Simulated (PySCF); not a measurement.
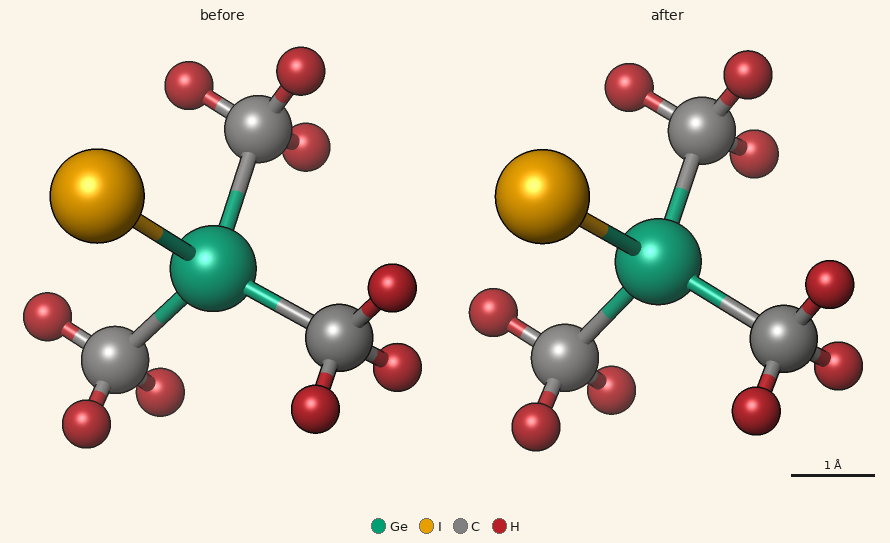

The structure of C3H9GeI before (left) and after (right) a relaxation, at one scale.

A ball-and-stick model, seen at a tilt.

The start comes from GFN2-xTB. Its atoms were then displaced at random by about 0.03 Å.

These are results of PySCF 2.14.0, density-fitted response routines, PBE0-D3(BJ)/def2-SVP geometry optimisation, gas phase, not measurements. 

Question: What changed between the two?

Answer: After 5 geometry steps the energy has fallen by 0.727 eV. An H atom moves most after the best rigid fit: 0.14 Å. By element the largest moves are H 0.14 Å, Ge 0.09 Å, C 0.06 Å, I 0.05 Å. Among the contacts that change: C–Ge 2.065 → 1.947 Å, C–H 1.009 → 1.099 Å, C–H 1.188 → 1.099 Å, C–H 1.032 → 1.101 Å. Among the angles between lasting bonds that change: H–C–H 100.5° → 108.7°, Ge–C–H 117.3° → 110.3°, Ge–C–H 114.9° → 109.6°. Cost: 3.9 min on 1 thread of Intel(R) Xeon(R) Processor @ 2.50GHz, on a shared host.
